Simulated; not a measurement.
## Single-point calculation, with input and output: Nb$_{3}$N

Nb$_{3}$N (Pm-3m, 4 atoms in the cell), computed with DFT PBE, scalar-relativistic, plane waves, PAW, no spin polarisation.

The structure was made by swapping elements on the sites of another compound; it need not be a known phase. It belongs to a series of runs on one base structure; here: Cu3Au (L1_2) type (Pm-3m, No. 221). Figures and captions count atoms from 1; the log counts them from 0 in places.

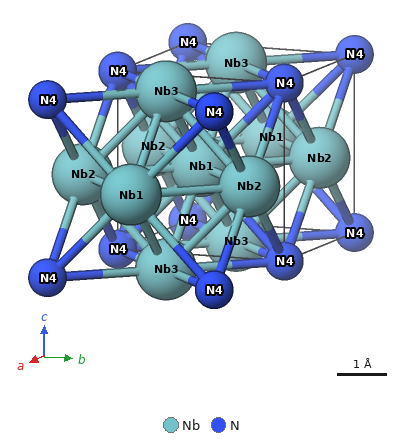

Fig. 1: The structure (ball-and-stick view of the cell of the calculation, repeated 2 × 1 × 1, seen slightly off an axis; atoms are numbered from 1 in the order of the input).

### Results in brief

| quantity | value |
| --- | --- |
| outcome | converged |
| space group (tolerance 0.01 Å) | Pm-3m (221) |
| electrons treated | 44 |
| free energy | −14037.4209 eV |
| Fermi energy | 20.491 eV |
| gap on the k-point mesh | none (metallic) |
| pressure | 21.52 GPa |
| largest force (length of the vector) | under 0.001 eV/Å |
| hardware | 1 thread of Intel Xeon (Granite Rapids), 192 GiB of memory available, shared host |
| wall time | 0.85 s |
| peak memory | 0.35 GiB |

The cell is under a pressure of 22 GPa at this level, so it is not at its equilibrium volume.

### Input file
```yaml
crystal:
  lattice:
    - [3.7657532678, 0.0, 0.0]
    - [0.0, 3.7657532678, 0.0]
    - [0.0, 0.0, 3.7657532678]
  atoms:
    - { symbol: Nb, position: [0.0, 0.5, 0.5] }
    - { symbol: Nb, position: [0.5, 0.0, 0.5] }
    - { symbol: Nb, position: [0.5, 0.5, 0.0] }
    - { symbol: "N", position: [0.0, 0.0, 0.0] }
basis:
  ecutwfc: 420
kpoints:
  mp_grid: { grid: [6, 6, 6] }
hamiltonian:
  xc: pbe
scf:
  occupations: { method: gaussian, width: 0.1 }
  lower_state_search: "off"
output:
  forces: true
  stress: true
  eigenvalues: true
```

Command:
```bash
dft run input.yaml --threads 1 --pin off --max-ram 2560MiB --backend cpu --events-out ev --progress --plain --runs-dir out
```

### What the program printed
```
Engine: dft, x86_64-unknown-linux-gnu
Pseudopotentials: kind: paw
Pseudopotential: Nb, paw, valence charge 13, recommended cutoff 420 eV (normal), Nb.paw
Pseudopotential: N, paw, valence charge 5, recommended cutoff 420 eV (normal), N.paw
Functional definition: PBE
  parameter kappa = 0.804
  parameter beta = 0.06672455060314922
  exchange = pbe_x(kappa = kappa, mu = beta*pi^2/3)
  correlation = pbe_c(beta = beta)
Crystal: 4 atoms, lattice volume = 53.402 Å³
Basis set: ecut = 420 eV, 1021 PW (Γ), exchange–correlation on 54×54×54 points (8 copies of the dense FFT grid, shifted against one another)
Bands: 27, of which v1, the nominal top of the filled ones, is band 22 counted from 1 (21 counted from 0)
Symmetry: 48 space group operations
Space group: Pm-3m (ITA 221), of the structure as read, at distance tolerance 3.8e-5 Å
k-points: 20 of 216
Non-local potential: Nb, projectors of the file, l = 0: 3, l = 1: 2, l = 2: 2, l = 3: 1
Non-local potential: N, projectors of the file, l = 0: 2, l = 1: 2, l = 2: 1
PAW form: soft (Blöchl's): semilocal exchange-correlation on the pseudo side does not see the compensation charge
PAW one-centre angular grid: Nb, 590 points (default); XC on 64 Gauss nodes
PAW one-centre angular grid: N, 110 points (default); XC on 64 Gauss nodes
Initial density: superposition of atomic densities (neutral atoms: chi_scale 0, normalization atom), corrected by the library's trained network
Initial wavefunctions: pseudopotential atomic-orbital guess
Functional: x = pbe(κ = 0.804, μ = 0.2195149727645171), c = pbe(β = 0.06672455060314922)
SCF iter   1: F=—  HF=-14037.425323 eV  |F-HF|=—  |Δ(HF+E_count)|=         —  Δρ=7.97e-3  dr2=2.20e-2  ethr=1.77e-3  ⟨swp⟩=5.0  Hψ=2206  notcnv=0
preconditioner: auto → Kerker (q_TF=auto, 2.642 Å⁻¹)  [metal: Δε(μ)=0.066 eV  Ē_g=6.027 eV  σ=0.100 eV  W_gap=0.35  n_scr=18 (ndim 8)  ℏωp=22.7 eV  f_vac=0.000  D(μ)=3.64/eV (n_scr^D=32)]
SCF iter   2: F=—  HF=-14037.421369 eV  |F-HF|=—  |Δ(HF+E_count)|=   3.95e-3  Δρ=3.43e-3  dr2=3.49e-3  ethr=4.99e-5  ⟨swp⟩=1.1  Hψ=712  notcnv=0
SCF iter   3: F=—  HF=-14037.420953 eV  |F-HF|=—  |Δ(HF+E_count)|=   4.16e-4  Δρ=8.58e-4  dr2=4.07e-4  ethr=7.92e-6  ⟨swp⟩=2.0  Hψ=658  notcnv=0
SCF iter   4: F=—  HF=-14037.420887 eV  |F-HF|=—  |Δ(HF+E_count)|=   6.60e-5  Δρ=1.17e-4  dr2=6.98e-6  ethr=9.25e-7  ⟨swp⟩=2.1  Hψ=712  notcnv=0
SCF iter   5: F=—  HF=-14037.420930 eV  |F-HF|=—  |Δ(HF+E_count)|=   4.31e-5  Δρ=2.27e-5  dr2=3.10e-7  ethr=1.59e-8  ⟨swp⟩=2.2  Hψ=733  notcnv=0
SCF iter   6: F=-14037.420930 eV  HF=-14037.420930 eV  |F-HF|=2.22e-9  |Δ(HF+E_count)|=   3.68e-8  Δρ=6.51e-6  dr2=1.64e-8  ethr=2.27e-10  ⟨swp⟩=5.2  Hψ=1898  notcnv=0
SCF 1 converged in 6 iterations: F = -14037.420930 eV  dr2 = 1.64e-8
  greatest PAW one-centre occupation: 0.998 electrons in one spin orbital (limit 2), on the Nb atom at site 2 (counted from 0), in its partial waves of l = 0
SCF converged after 6 iterations
Free energy (F): -14037.420930 eV
Harris-Foulkes:  -14037.420930 eV  (|F-HF|=2.22e-9)
Internal energy: -14037.401862 eV  (E = F + TS)
E sigma→0 (E₀):  -14037.411396 eV
Entropy (-TS):   -0.019069 eV (-4.767 meV/atom)
Fermi energy:    20.490686 eV
--- Per-component energies (eV) ---
  E_band       = -70.283844
  E_kinetic    = 1331.692644
  E_local      = -2034.184500  (includes V_loc(G=0)·N_el)
  E_nonlocal   = 412.763191
  E_hartree    = 643.060163
  E_xc         = -591.592648
  E_vxc        = -722.063690  (∫ρ·V_xc dr)
  E_paw        = -9349.522328  (= ΣΔE_a)
  E_vpaw       = -344.615675  (= ΣTr[D̂ρ^β])
  E_aug_tail   = 0.000112  (compensation charges beyond the density's cutoff)
  E_ewald      = -4449.618494
  E_smearing   = -0.019069  (= −TS)
  E_closure    = 0.000000  (closes the sum)
  Σ components = -14037.420930   (vs F -14037.420930, Δ=0.00e0)
--- Forces (eV/Å), atoms counted from 1 ---
  atom   1  Nb     0.00000000    -0.00000000     0.00000000
  atom   2  Nb     0.00000000    -0.00000000     0.00000000
  atom   3  Nb     0.00000000     0.00000000     0.00000000
  atom   4  N      0.00000000     0.00000000     0.00000000
  max |Σ_I F_I| component: 5.83e-29 eV/Å
--- Stress (GPa, compression-positive) ---
       21.520307       0.000000       0.000000
       -0.000000      21.520307       0.000000
        0.000000       0.000000      21.520307
  P = ⅓ Tr σ = 21.5203 GPa (215.203 kbar)
--- Band table (eV; the first three rows and the last of 20) ---
  k-point 0: bands = ["-34.6294", "-33.9255", "-33.9255", "-11.5127", "-11.5127", "-11.5127", "-10.1965", "-10.1965", "-10.1965", "-9.4159", "-9.4159", "-9.4159", "5.1683", "13.9342", "16.3856", "16.3856", "16.3856", "16.5298", "16.5298", "17.0487", "17.0487", "17.0487", "19.2150", "22.4721", "22.4721", "22.4721", "25.2001"]
  k-point 1: bands = ["-34.5892", "-33.9684", "-33.9246", "-11.4381", "-11.4381", "-11.4004", "-10.2307", "-10.2307", "-10.2158", "-9.5866", "-9.4755", "-9.4755", "5.3106", "14.3666", "15.4111", "16.1007", "16.1007", "16.5215", "16.9785", "17.5761", "17.5761", "17.6638", "20.2283", "22.0691", "22.8849", "22.8849", "24.4342"]
  k-point 2: bands = ["-34.4845", "-34.0782", "-33.9228", "-11.2538", "-11.2538", "-11.0817", "-10.3414", "-10.3414", "-10.2541", "-10.0200", "-9.5874", "-9.5874", "5.6126", "14.1683", "15.4410", "15.7229", "15.7229", "16.8409", "18.1495", "18.7995", "18.8429", "18.8429", "21.2759", "21.3050", "22.9583", "23.1450", "23.1450"]
  k-point 19: bands = ["-34.1543", "-34.1543", "-34.1543", "-12.2319", "-11.3887", "-11.3887", "-11.3887", "-9.4916", "-9.4916", "-9.4916", "-9.4331", "-9.4331", "5.4146", "16.3771", "16.3771", "16.3771", "16.4175", "16.4175", "16.4175", "19.3038", "19.7170", "19.7170", "19.7170", "22.1245", "22.1245", "22.1245", "23.7053"]
```

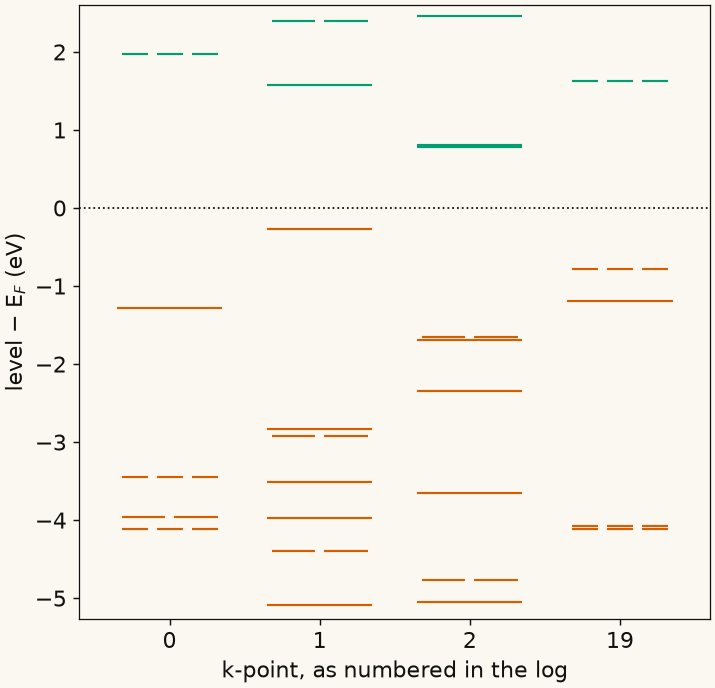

Fig. 2: Kohn–Sham levels near the Fermi level (dotted) at the few k-points that the log prints; levels within 0.02 eV of each other stand side by side. The system is metallic on the full mesh.
